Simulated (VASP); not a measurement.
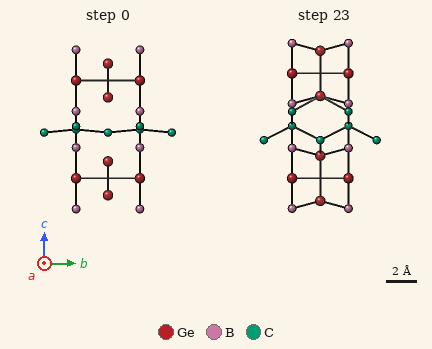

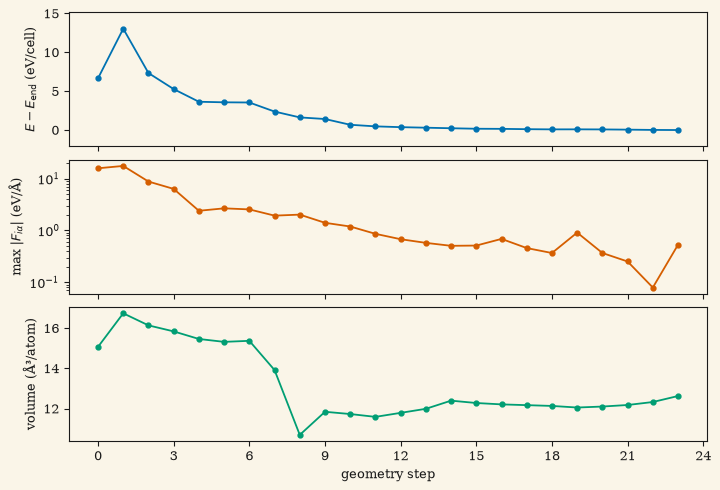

First and last geometry of a relaxation of a crystal of Ge$_{3}$B$_{2}$C$_{3}$ (a generated structure, set up in P-4m2), with the history of the run. Style: ball-and-stick. Shown: the cell of the calculation, along the a axis.

The run lets cell and atoms move.

These are results of Kohn-Sham DFT of a periodic cell, PBE, VASP PAW PBE potentials, recommended (VASP 6.6.1), not measurements.

Input file:
```
PREC     = Normal         # precision mode
ENCUT    = 520            # plane-wave cutoff, eV
EDIFF    = 1E-4           # SCF threshold, eV
ISMEAR   = 0              # smearing method
SIGMA    = 0.15           # smearing width, eV
LREAL    = F              # projectors in reciprocal space
LASPH    = T              # aspherical terms in the spheres
NELM     = 60             # most SCF steps
ALGO     = Fast           # electronic algorithm
ISIF     = 3              # what is computed and relaxed
LWAVE    = F              # write WAVECAR
LCHARG   = F              # write CHGCAR
GGA      = PE             # functional
IBRION   = 2              # ionic algorithm
NSW      = 24             # ionic steps
EDIFFG   = -0.08          # ionic threshold
```

Launched with:
```bash
cat potpaw_PBE.64/Ge_d/POTCAR potpaw_PBE.64/B/POTCAR potpaw_PBE.64/C/POTCAR > POTCAR
mpirun -np 1 vasp_std > vasp.out
```

### What do the curves and the structures tell?

The relaxation stopped without meeting its thresholds, so the last structure isn't shown to be converged. Over 23 geometry steps the energy falls by 6.660 eV per cell of the calculation. Largest force component: 16 eV/Å at the start, 0.53 eV/Å at the end. Pressure: 8.87 GPa at the start and −1.29 GPa at the end. The largest moves relative to the cell, 0.73 Å, are those of C atoms. By element the largest moves are C 0.73 Å, Ge 0.30 Å, B 0.18 Å. The volume changes by −16.2 %, with a = b 4.286 → 3.787 Å (−11.6 %), c 6.564 → 7.043 Å (+7.3 %). Near-neighbour distances that change, for instance: Ge–Ge 2.269 → 3.036 Å, C–Ge 2.887 → 2.162 Å, B–Ge 3.170 → 2.727 Å, B–C 2.367 → 1.966 Å. New near contacts form, among them: C–Ge (2.89 → 2.16 Å). The space group stays P-4m2 (No. 115). At step 1 the optimiser overshot: the energy rose above the start, and later steps came back. The volume changes by over a tenth within one run on a fixed set of plane waves, so the end point should be relaxed again from the new cell.

```json
{"step": "0", "E − E(0), meV/atom": "0.00", "largest force component, eV/Å": "15.8272", "pressure, GPa": "8.87", "volume, Å³/atom": "15.071"}
{"step": "1", "E − E(0), meV/atom": "797.63", "largest force component, eV/Å": "17.5539", "pressure, GPa": "1.71", "volume, Å³/atom": "16.739"}
{"step": "2", "E − E(0), meV/atom": "84.28", "largest force component, eV/Å": "8.7761", "pressure, GPa": "-11.97", "volume, Å³/atom": "16.139"}
{"step": "3", "E − E(0), meV/atom": "-173.73", "largest force component, eV/Å": "6.3306", "pressure, GPa": "-14.33", "volume, Å³/atom": "15.840"}
{"step": "4", "E − E(0), meV/atom": "-377.52", "largest force component, eV/Å": "2.3958", "pressure, GPa": "-10.65", "volume, Å³/atom": "15.463"}
{"step": "5", "E − E(0), meV/atom": "-386.44", "largest force component, eV/Å": "2.6709", "pressure, GPa": "-7.11", "volume, Å³/atom": "15.319"}
{"step": "6", "E − E(0), meV/atom": "-389.31", "largest force component, eV/Å": "2.5471", "pressure, GPa": "-8.97", "volume, Å³/atom": "15.371"}
{"step": "7", "E − E(0), meV/atom": "-535.26", "largest force component, eV/Å": "1.9314", "pressure, GPa": "-6.06", "volume, Å³/atom": "13.917"}
{"step": "8", "E − E(0), meV/atom": "-629.09", "largest force component, eV/Å": "2.0202", "pressure, GPa": "19.36", "volume, Å³/atom": "10.692"}
{"step": "9", "E − E(0), meV/atom": "-655.05", "largest force component, eV/Å": "1.4046", "pressure, GPa": "6.46", "volume, Å³/atom": "11.841"}
{"step": "10", "E − E(0), meV/atom": "-747.78", "largest force component, eV/Å": "1.1917", "pressure, GPa": "1.35", "volume, Å³/atom": "11.730"}
{"step": "11", "E − E(0), meV/atom": "-773.34", "largest force component, eV/Å": "0.8611", "pressure, GPa": "1.67", "volume, Å³/atom": "11.589"}
{"step": "12", "E − E(0), meV/atom": "-786.12", "largest force component, eV/Å": "0.6779", "pressure, GPa": "0.29", "volume, Å³/atom": "11.788"}
{"step": "13", "E − E(0), meV/atom": "-794.79", "largest force component, eV/Å": "0.5761", "pressure, GPa": "-0.32", "volume, Å³/atom": "11.990"}
{"step": "14", "E − E(0), meV/atom": "-803.71", "largest force component, eV/Å": "0.5056", "pressure, GPa": "-1.04", "volume, Å³/atom": "12.395"}
{"step": "15", "E − E(0), meV/atom": "-811.66", "largest force component, eV/Å": "0.5112", "pressure, GPa": "-0.50", "volume, Å³/atom": "12.278"}
{"step": "16", "E − E(0), meV/atom": "-813.47", "largest force component, eV/Å": "0.6873", "pressure, GPa": "0.24", "volume, Å³/atom": "12.209"}
{"step": "17", "E − E(0), meV/atom": "-818.61", "largest force component, eV/Å": "0.4576", "pressure, GPa": "0.47", "volume, Å³/atom": "12.172"}
{"step": "18", "E − E(0), meV/atom": "-821.77", "largest force component, eV/Å": "0.3672", "pressure, GPa": "1.45", "volume, Å³/atom": "12.132"}
{"step": "19", "E − E(0), meV/atom": "-821.13", "largest force component, eV/Å": "0.9095", "pressure, GPa": "4.01", "volume, Å³/atom": "12.053"}
{"step": "20", "E − E(0), meV/atom": "-822.63", "largest force component, eV/Å": "0.3675", "pressure, GPa": "2.77", "volume, Å³/atom": "12.102"}
{"step": "21", "E − E(0), meV/atom": "-826.12", "largest force component, eV/Å": "0.2519", "pressure, GPa": "1.62", "volume, Å³/atom": "12.179"}
{"step": "22", "E − E(0), meV/atom": "-830.62", "largest force component, eV/Å": "0.0793", "pressure, GPa": "0.39", "volume, Å³/atom": "12.327"}
{"step": "23", "E − E(0), meV/atom": "-832.46", "largest force component, eV/Å": "0.5306", "pressure, GPa": "-1.29", "volume, Å³/atom": "12.626"}
```

Limits of the set-up: without a dispersion correction the spacing of layers or molecules that only dispersion holds together is unreliable.

The PBE cell relaxation behind this (8 atoms in its input) lasted 4.6 min of wall time on one MPI rank of AMD EPYC 9R45 (Zen 5). The host was shared with other jobs.
